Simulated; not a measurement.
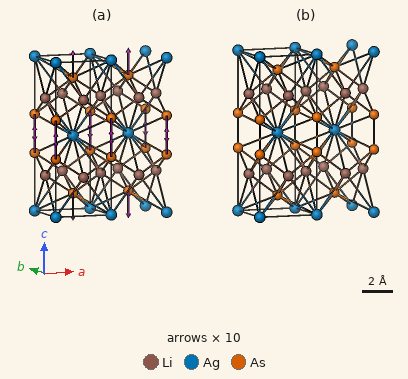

The structure of crystalline Li$_{2}$AgAs$_{2}$ (built on the ThCr2Si2 type) (coarse preliminary run) before (left) and after (right) a relaxation, at one scale. The purple arrows give the displacements (the part carried along by the change of the cell is left out), magnified 10 times.

Style: ball-and-stick. Shown: the conventional cell (2 times the calculation's cell), repeated 2 × 1 × 1 with one cell outlined, slightly off an axis. Lengths and directions refer to the drawn axes.

Case: ThCr2Si2 type (I4/mmm, No. 139).

All numbers below come from DFT PBE, scalar-relativistic, plane waves, PAW. (plane-wave cutoff 420 eV; k-point mesh 6 × 6 × 6; occupations gaussian; smearing width 0.1 eV; no spin polarisation; cell and atoms relaxed; force threshold 0.04 eV/Å; at most 70 steps)

What changed between the two?

Answer. The largest moves relative to the cell, 0.19 Å, are those of As atoms. Li and Ag stay in place. The drawn cell changes as follows: a = b 3.995 → 4.112 Å (+2.9 %), c 10.483 → 10.872 Å (+3.7 %); the volume changes by +9.9 %. Near-neighbour distances that change, for instance: As–As 2.642 → 2.365 Å, As–Li 2.383 → 2.566 Å, Ag–Li 3.295 → 3.408 Å, Ag–As 3.119 → 3.139 Å. Bond angles that change, for instance: As–Li–As 113.9° → 106.5°, As–Li–As 107.3° → 111.0°. The space group stays I4/mmm (No. 139). After 4 accepted moves (5 points after the start) the energy has fallen by 109 meV per atom. Largest force component: 2.3 eV/Å at the start, 0.0049 eV/Å at the end. The pressure goes from 3.68 to 0.00 GPa. At 1 point the geometry stayed and the basis and grid were re-selected for the new cell (energy shift of 0.3 meV per atom at most each time). The run took 25 s on 1 thread of Arm Neoverse V2 (shared host), peak memory 0.41 GiB.
